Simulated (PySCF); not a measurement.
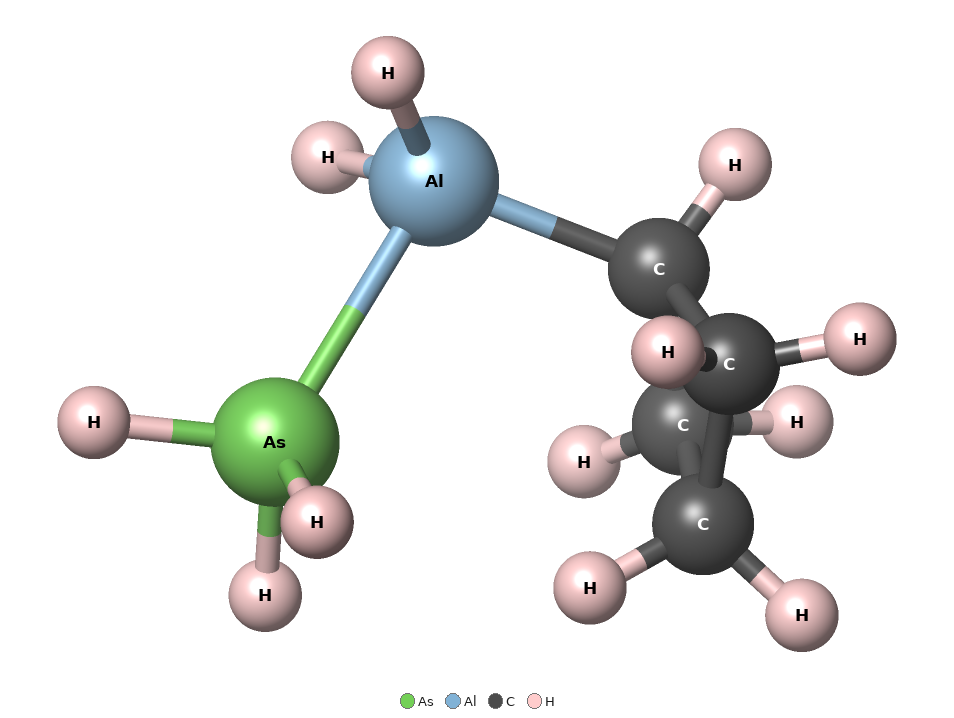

Computed geometry: PBE0-D3(BJ)/def2-SVP optimisation. No frequency run is at hand to confirm it as a minimum. Program: PySCF 2.14.0.

Tabulate HOMO–LUMO gap (eV), dipole (D), HOMO energy (eV) at these levels: BLYP/pcSseg-1; BP86/pcSseg-1; LDA/pcSseg-1; OPBE/pcSseg-1; PBE/pcSseg-1.

| level | HOMO–LUMO gap (eV) | dipole (D) | HOMO energy (eV) |
| --- | --- | --- | --- |
| BLYP/pcSseg-1 | 4.49 | 3.23 | −5.50 |
| BP86/pcSseg-1 | 4.52 | 3.32 | −5.72 |
| LDA/pcSseg-1 | 4.40 | 3.40 | −5.68 |
| OPBE/pcSseg-1 | 4.57 | 3.40 | −5.57 |
| PBE/pcSseg-1 | 4.49 | 3.33 | −5.61 |

Time and hardware: 4 timed runs behind this (inputs of 18 atoms) took 35 to 43 s of wall time each, on one thread (processor not recorded).
